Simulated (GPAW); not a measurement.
# Match the bands to the compounds

GeS and GeSe in single layers of one structure, both calculated in GPAW with the LDA functional. They differ in one element alone, S and Se, which stand in one column of the periodic table. Each panel has its zero at its own valence-band top.

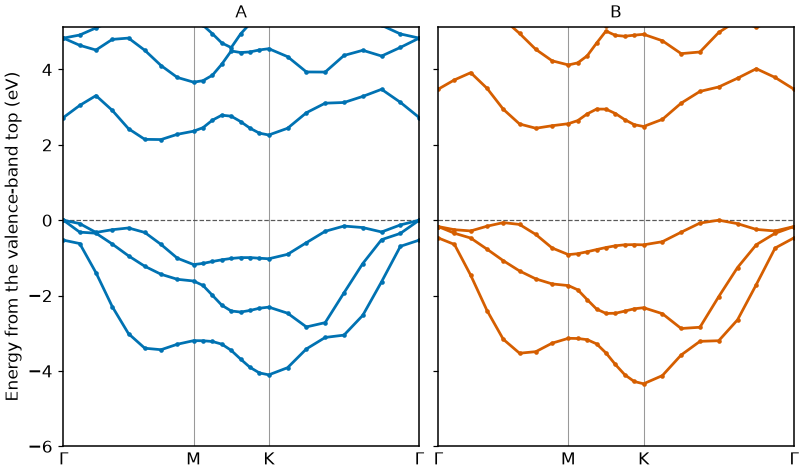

**Which panel shows which compound? The gap falls down the column in these runs.**

A is GeSe and B is GeS.

```
compound  a (Å)  gap on the path (eV)      kind                                     valence top                               conduction bottom
     GeS   3.37                  2.44  indirect  between K and Γ (about 50 % of the way from K)  between M and Γ (about 25 % of the way from M)
    GeSe   3.55                  2.14  indirect                                               Γ  between M and Γ (about 25 % of the way from M)
```

Both gaps are indirect on this path. Spin–orbit coupling is left out, which matters most for the heaviest of them.

Wall times in the study that this comes from, which may hold more runs than are used here (GPAW, LDA, 2 atoms, cutoff 450 eV), all on 4 MPI ranks of Arm Neoverse V1, shared host:

| run | formula | k-mesh | wall time |
| --- | --- | --- | --- |
| SCF | GeS | 12×12×1 | 5.6 s |
| bands | GeS | – | 6.5 s |
| SCF | GeSe | 12×12×1 | 6 s |
| bands | GeSe | – | 6.3 s |

Each time is that of one step. Some steps read the files of earlier runs, which need not all be listed here.
